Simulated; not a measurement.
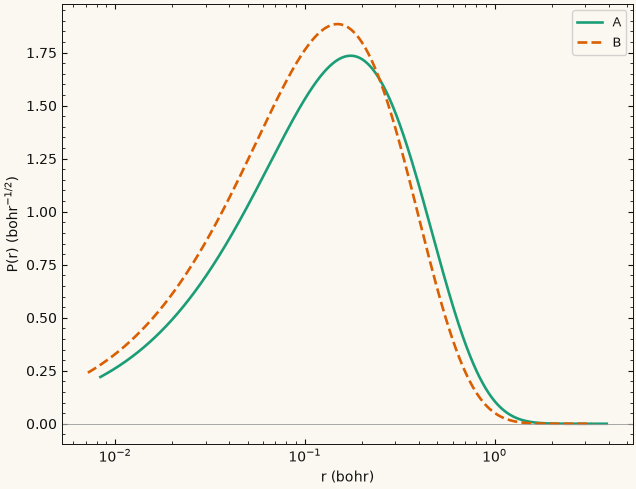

Two nuclei with the same 2 electrons, 1s2, were computed: C⁴⁺; N⁵⁺. Level of theory: non-relativistic Kohn-Sham, LB94 model potential, spin-polarised, spherical densities, point nucleus. Computed with the in-house radial solver.

The plot shows P(r) = r R(r) of the 1s up orbital in both runs.

Assign A and B.

Answer. A is C⁴⁺ (⟨r⟩ = 0.268 bohr, eigenvalue −382.0 eV); B is N⁵⁺ (⟨r⟩ = 0.228 bohr, eigenvalue −539.6 eV). The larger nuclear charge pulls the orbital in.

Of two timed runs behind this, the shorter needed 0.23 s of wall time and the longer 0.28 s, on one thread (processor not recorded).
